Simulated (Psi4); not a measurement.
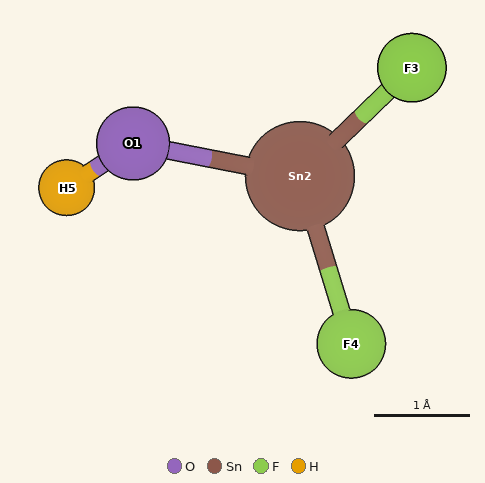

The input geometry (ball-and-stick view, seen at a tilt; atoms are numbered from 1 in the order of the input). Sticks mark near contacts.

## Run report: SnHOF$_{2}$, single-point calculation

System: SnHOF$_{2}$, multiplicity 2.
Method: PBE/def2-SVP, UKS, dispersion D3(BJ), core potentials def2 (Psi4 1.11).

The input (input.in)
```
memory 1600 mb

molecule {
  0 2
  O     -0.464000     0.283900     1.476300
  Sn     0.252400    -0.175700    -0.247500
  F      1.982500    -0.856500     0.056700
  F     -0.743300    -1.587100    -1.019700
  H     -1.315000     0.730600     1.432500
  units angstrom
  symmetry c1
}

set {
  basis     def2-SVP
  reference uks
}

E, wfn = energy("pbe-d3bj2b", return_wfn=True)
print_variables()
```

Launched with:
```bash
psi4 -i input.in -o input.out -n 1
```

Log
```
Psi4 1.11 release

   => Loading Basis Set <=

    Name: DEF2-SVP
    Role: ORBITAL
    Keyword: BASIS

    !!!  WARNING: ECP capability is in beta. Please check occupations closely.  !!!

   => PBE-D3(BJ): Empirical Dispersion <=

        s6 =       1.000000
        s8 =       0.787500
        a1 =       0.428900
        a2 =       4.440700

         ---------------------------------------------------------
                                   SCF
                              UKS Reference
                        1 Threads,   1525 MiB Core
         ---------------------------------------------------------

  ==> Geometry <==

    Molecular point group: c1
    Full point group: C1

    Geometry (in Angstrom), charge = 0, multiplicity = 2:

       Center              X                  Y                   Z               Mass
    ------------   -----------------  -----------------  -----------------  -----------------
         O           -0.721625822533     0.639608518736     1.607312157689    15.994914619570
         SN          -0.005225822533     0.180008518736    -0.116487842311   119.902201630000
         F            1.724874177467    -0.500791481264     0.187712157689    18.998403162730
         F           -1.000925822533    -1.231391481264    -0.888687842311    18.998403162730
         H           -1.572625822533     1.086308518736     1.563512157689     1.007825032230

  Running in c1 symmetry.

  Rotational constants: A =      0.16218  B =      0.15877  C =      0.09622 [cm^-1]
  Rotational constants: A =   4861.99007  B =   4759.91916  C =   2884.58143 [MHz]
  Nuclear repulsion =  210.012532556539725

  Charge       = 0
  Multiplicity = 2
  Electrons    = 49
  Nalpha       = 25
  Nbeta        = 24

  ==> Algorithm <==

  SCF Algorithm Type is DF.
  DIIS enabled.
  MOM disabled.
  Fractional occupation disabled.
  Guess Type is SAD.
  Energy threshold   = 1.00e-06
  Density threshold  = 1.00e-06
  Integral threshold = 1.00e-12

  ==> Primary Basis <==

  Basis Set: DEF2-SVP
    Blend: DEF2-SVP
    Number of shells: 31
    Number of basis functions: 73
    Number of Cartesian functions: 78
    Spherical Harmonics?: true
    Max angular momentum: 2

  Core potential: DEF2-SVP
    Number of shells: 4
    Number of ECP primitives: 18
    Number of ECP core electrons: 28
    Max angular momentum: 3

  ==> DFT Potential <==

   => LibXC <=

    Version 7.1.2

   => Composite Functional: PBE-D3BJ2B <=

    PBE GGA Exchange-Correlation Functional

    Deriv               =              1
    GGA                 =           TRUE
    Meta                =          FALSE

    Exchange Hybrid     =          FALSE
    MP2 Hybrid          =          FALSE

   => Exchange Functionals <=

    1.0000     XC_GGA_X_PBE

   => Correlation Functionals <=

    1.0000     XC_GGA_C_PBE

   => LibXC Density Thresholds  <==

    XC_GGA_C_PBE:  1.00E-12
    XC_GGA_X_PBE:  1.00E-15

   => Molecular Quadrature <=

    Radial Scheme          =       TREUTLER
    Pruning Scheme         =           NONE
    Nuclear Scheme         =       TREUTLER

    Blocking Scheme        =         OCTREE
    BS radius alpha        =              1
    Pruning alpha          =              1
    Radial Points          =             75
    Spherical Points       =            302
    Total Points           =         108876
    Total Blocks           =            872
    Max Points             =            256
    Max Functions          =             72
    Weights Tolerance      =       1.00E-15

   => Loading Basis Set <=

    Name: (DEF2-SVP AUX)
    Role: JKFIT
    Keyword: DF_BASIS_SCF

  ==> Integral Setup <==

  DFHelper Memory: AOs need 0.021 GiB; user supplied 0.952 GiB.
  SCF_SUBTYPE=INCORE selected. In-core MEM_DF algorithm will be used.
  Using in-core AOs.

  ==> MemDFJK: Density-Fitted J/K Matrices <==

    J tasked:                   Yes
    K tasked:                    No
    wK tasked:                   No
    Memory [MiB]:               974
    Algorithm:                 Core
    Schwarz Cutoff:           1E-12
    Mask sparsity (%):       2.2894
    Fitting Condition:        1E-10

   => Auxiliary Basis Set <=

  Basis Set: (DEF2-SVP AUX)
    Blend: DEF2-UNIVERSAL-JKFIT
    Number of shells: 127
    Number of basis functions: 467
    Number of Cartesian functions: 608
    Spherical Harmonics?: true
    Max angular momentum: 5

  Cached 100.0% of DFT collocation blocks in 0.166 [GiB].

  Minimum eigenvalue in the overlap matrix is 3.0556604796E-02.
  Reciprocal condition number of the overlap matrix is 7.8917307163E-03.
    Using symmetric orthogonalization.

  ==> Pre-Iterations <==

  SCF Guess: Superposition of Atomic Densities via on-the-fly atomic UHF (no occupation information).

   -------------------------
    Irrep   Nso     Nmo
   -------------------------
     A         73      73
   -------------------------
    Total      73      73
   -------------------------

  ==> Iterations <==

                           Total Energy        Delta E     RMS |[F,P]|

   @DF-UKS iter SAD:  -487.70271526363194   -4.87703e+02   0.00000e+00
   @DF-UKS iter   1:  -489.02201041464195   -1.31930e+00   1.30317e-02 DIIS/ADIIS
   @DF-UKS iter   2:  -486.77994710648409    2.24206e+00   3.09142e-02 DIIS/ADIIS
   @DF-UKS iter   3:  -489.23795446758646   -2.45801e+00   7.35537e-03 DIIS/ADIIS
   @DF-UKS iter   4:  -489.29094024516309   -5.29858e-02   5.65548e-03 DIIS/ADIIS
   @DF-UKS iter   5:  -489.35608902013661   -6.51488e-02   6.11617e-04 DIIS/ADIIS
   @DF-UKS iter   6:  -489.35701190913284   -9.22889e-04   1.86819e-04 DIIS/ADIIS
   @DF-UKS iter   7:  -489.35705514993293   -4.32408e-05   1.37458e-04 DIIS/ADIIS
   @DF-UKS iter   8:  -489.35709256435905   -3.74144e-05   2.76983e-05 DIIS
   @DF-UKS iter   9:  -489.35709465154633   -2.08719e-06   2.20012e-06 DIIS
   @DF-UKS iter  10:  -489.35709466699382   -1.54475e-08   1.46955e-06 DIIS
   @DF-UKS iter  11:  -489.35709467288189   -5.88807e-09   1.09895e-07 DIIS
  Energy and wave function converged.

  ==> Post-Iterations <==

   Electrons on quadrature grid:
      Nalpha   =   25.0000497639 ; deviation = 4.976e-05
      Nbeta    =   24.0000475002 ; deviation = 4.750e-05
      Ntotal   =   49.0000972641 ; deviation = 9.726e-05

   @Spin Contamination Metric:   1.525984212E-03
   @S^2 Expected:                7.500000000E-01
   @S^2 Observed:                7.515259842E-01
   @S   Expected:                5.000000000E-01
   @S   Observed:                5.000000000E-01

    Orbital Energies [Eh]
    ---------------------

    Alpha Occupied:

       1A    -24.233210     2A    -24.231648     3A    -18.787512
       4A     -4.933628     5A     -3.317247     6A     -3.314882
       7A     -3.314079     8A     -1.056298     9A     -1.045448
      10A     -0.998492    11A     -0.980585    12A     -0.979556
      13A     -0.964361    14A     -0.937204    15A     -0.889808
      16A     -0.499734    17A     -0.424635    18A     -0.378465
      19A     -0.353911    20A     -0.343431    21A     -0.327222
      22A     -0.324712    23A     -0.322691    24A     -0.291305
      25A     -0.224928

    Alpha Virtual:

      26A     -0.028345    27A     -0.021721    28A     -0.007978
      29A      0.064047    30A      0.138585    31A      0.209275
      32A      0.231784    33A      0.241804    34A      0.334020
      35A      0.351004    36A      0.354080    37A      0.501449
      38A      0.526721    39A      0.584906    40A      0.905835
      41A      0.917014    42A      1.012508    43A      1.113392
      44A      1.130842    45A      1.168063    46A      1.184354
      47A      1.210661    48A      1.234857    49A      1.291068
      50A      1.379906    51A      1.549991    52A      1.613094
      53A      1.626166    54A      2.114796    55A      2.532858
      56A      2.629989    57A      2.827909    58A      2.840362
      59A      2.966525    60A      2.987894    61A      2.989350
      62A      2.992855    63A      3.002540    64A      3.017548
      65A      3.031195    66A      3.054504    67A      3.104012
      68A      3.129334    69A      3.575578    70A     14.409812
      71A     15.185416    72A     15.319108    73A     51.783412

    Beta Occupied:

       1A    -24.230005     2A    -24.228190     3A    -18.782162
       4A     -4.932019     5A     -3.314198     6A     -3.313619
       7A     -3.313058     8A     -1.050979     9A     -1.039482
      10A     -0.993123    11A     -0.976996    12A     -0.976314
      13A     -0.958933    14A     -0.932611    15A     -0.880202
      16A     -0.491474    17A     -0.414793    18A     -0.367664
      19A     -0.344051    20A     -0.337204    21A     -0.322157
      22A     -0.320227    23A     -0.313038    24A     -0.285417

    Beta Virtual:

      25A     -0.190029    26A     -0.018379    27A     -0.007374
      28A      0.007366    29A      0.073124    30A      0.150936
      31A      0.218960    32A      0.242413    33A      0.254318
      34A      0.351916    35A      0.365964    36A      0.376701
      37A      0.514615    38A      0.538261    39A      0.592258
      40A      0.912881    41A      0.929723    42A      1.016882
      43A      1.117565    44A      1.138208    45A      1.172596
      46A      1.189015    47A      1.219118    48A      1.241791
      49A      1.294826    50A      1.381143    51A      1.554402
      52A      1.620283    53A      1.633122    54A      2.118178
      55A      2.548884    56A      2.645700    57A      2.842102
      58A      2.843785    59A      2.973009    60A      2.990744
      61A      2.995740    62A      2.996783    63A      3.005668
      64A      3.022797    65A      3.039794    66A      3.063047
      67A      3.111230    68A      3.137961    69A      3.580655
      70A     14.417883    71A     15.188771    72A     15.321979
      73A     51.785444

    Final Occupation by Irrep:
              A
    DOCC [    24 ]
    SOCC [     1 ]
    NA   [    25 ]
    NB   [    24 ]

  @DF-UKS Final Energy:  -489.35709467288189

   => Energetics <=

    Nuclear Repulsion Energy =            210.0125325565397247
    One-Electron Energy =               -1178.3574889398198593
    Two-Electron Energy =                 526.7798778742646846
    DFT Exchange-Correlation Energy =     -47.7895304743682985
    Empirical Dispersion Energy =          -0.0024856894982156
    VV10 Nonlocal Energy =                  0.0000000000000000
    Total Energy =                       -489.3570946728818853

  UHF NO Occupations:
  HONO-2 :   23  A 1.9999244
  HONO-1 :   24  A 1.9994688
  HONO-0 :   25  A 1.0000000
  LUNO+0 :   26  A 0.0005312
  LUNO+1 :   27  A 0.0000756
  LUNO+2 :   28  A 0.0000434
  LUNO+3 :   29  A 0.0000349

Computation Completed

Properties will be evaluated at   0.000000,   0.000000,   0.000000 [a0]

Properties computed using the SCF density matrix

 Multipole Moments:

 ------------------------------------------------------------------------------------
     Multipole            Electronic (a.u.)      Nuclear  (a.u.)        Total (a.u.)
 ------------------------------------------------------------------------------------

 L = 1.  Multiply by 2.5417464519 to convert [e a0] to [Debye]
 Dipole X            :          1.0929135           -1.7859146           -0.6930011
 Dipole Y            :         11.3285681          -10.2541880            1.0743802
 Dipole Z            :        -10.6067978           10.4889168           -0.1178810
 Magnitude           :                                                    1.2839156

 ------------------------------------------------------------------------------------

	total time  =          9 seconds =       0.15 minutes

  Variable Map:
  ----------------------------------------------------------------------------
  "CURRENT ENERGY"                          =>    -489.357094672882
  "CURRENT REFERENCE ENERGY"                =>    -489.357094672882
  "DD SOLVATION ENERGY"                     =>       0.000000000000
  "DFT FUNCTIONAL TOTAL ENERGY"             =>    -489.354608983384
  "DFT TOTAL ENERGY"                        =>    -489.357094672882
  "DFT VV10 ENERGY"                         =>       0.000000000000
  "DFT XC ENERGY"                           =>     -47.789530474368
  "DISPERSION CORRECTION ENERGY"            =>      -0.002485689498
  "GRID ELECTRONS ALPHA"                    =>      25.000049763916
  "GRID ELECTRONS BETA"                     =>      24.000047500225
  "GRID ELECTRONS TOTAL"                    =>      49.000097264141
  "NUCLEAR REPULSION ENERGY"                =>     210.012532556540
  "ONE-ELECTRON ENERGY"                     =>   -1178.357488939820
  "PBE-D3(BJ) DISPERSION CORRECTION ENERGY" =>      -0.002485689498
  "PCM POLARIZATION ENERGY"                 =>       0.000000000000
  "PE ENERGY"                               =>       0.000000000000
  "SCF ITERATION ENERGY"                    =>    -489.357094672882
  "SCF ITERATIONS"                          =>      11.000000000000
  "SCF TOTAL ENERGY"                        =>    -489.357094672882
  "TWO-ELECTRON ENERGY"                     =>     526.779877874265
  "XC GRID RADIAL POINTS"                   =>      75.000000000000
  "XC GRID SPHERICAL POINTS"                =>     302.000000000000
  "XC GRID TOTAL POINTS"                    =>  108876.000000000000

  Array Variable Map:
  ----------------------------------------------------------------------------
  "CURRENT DIPOLE"                          =>      -0.693001136680 ... -0.117880987979 1 by 3
  "SCF DIPOLE"                              =>      -0.693001136680 ... -0.117880987979 1 by 3
  "SCF TOTAL ENERGIES"                      =>    -487.702715263632 ... -489.357094672882 1 by 12

    Psi4 run time: 0:00:09.64
```

Results in brief

- outcome: converged
- total energy: −489.357095 hartree
- dispersion energy: −0.002486 hartree
- basis functions: 73
- ⟨S²⟩: 0.752
- dipole moment: 3.26 D
- hardware: 1 thread of AMD EPYC (Zen 3), 192 GiB of memory available, shared host
- wall time: 12 s
- peak memory: 0.4 GiB
